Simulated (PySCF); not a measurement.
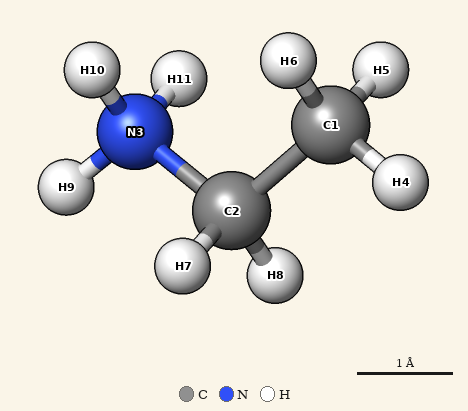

This is the input geometry for a relaxation of C₂H₈N (charge +1). The picture is a ball-and-stick view, seen at a tilt.

The start comes from GFN2-xTB.

The calculation used PySCF, PBE0-D3(BJ)/def2-SVP geometry optimisation, gas phase.

```xyz
11

C     1.1312    0.4778   -0.2508
C     0.1225   -0.6189    0.0201
N    -1.2352   -0.0173    0.2322
H     2.1115    0.0367   -0.4050
H     0.8771    1.0374   -1.1476
H     1.2073    1.1636    0.5895
H     0.3916   -1.1805    0.9156
H     0.0633   -1.3085   -0.8230
H    -1.9442   -0.7377    0.4190
H    -1.2057    0.6352    1.0277
H    -1.5140    0.5148   -0.6037
```

### What does the optimiser find from here?

The atom that moves furthest after the best rigid fit is H10 (0.047 Å). By element the largest moves are H 0.047 Å, C 0.022 Å, N 0.009 Å. Some distances before and after: C1–H4 1.086 → 1.099 Å, C2–N3 1.500 → 1.506 Å, C1–C2 1.514 → 1.508 Å. Bond angles that change, for instance: N3–C2–H7 108.3° → 106.2°. Over 3 geometry steps the energy falls by 2.94 kJ/mol. The largest force component goes from 0.53 to 0.0046 eV/Å.

The structure at the end:

```xyz
11

C     1.1477    0.4837   -0.2548
C     0.1369   -0.6025    0.0166
N    -1.2377   -0.0255    0.2333
H     2.1321    0.0197   -0.4081
H     0.9110    1.0531   -1.1668
H     1.2451    1.1813    0.5911
H     0.3735   -1.1782    0.9226
H     0.0444   -1.3077   -0.8214
H    -1.9411   -0.7528    0.4174
H    -1.2513    0.6236    1.0317
H    -1.5552    0.5079   -0.5876
```

Time and hardware: the PBE0-D3(BJ)/def2-SVP geometry optimisation behind this (11 atoms in its input) took 7 s (wall time) on one thread (processor not recorded).
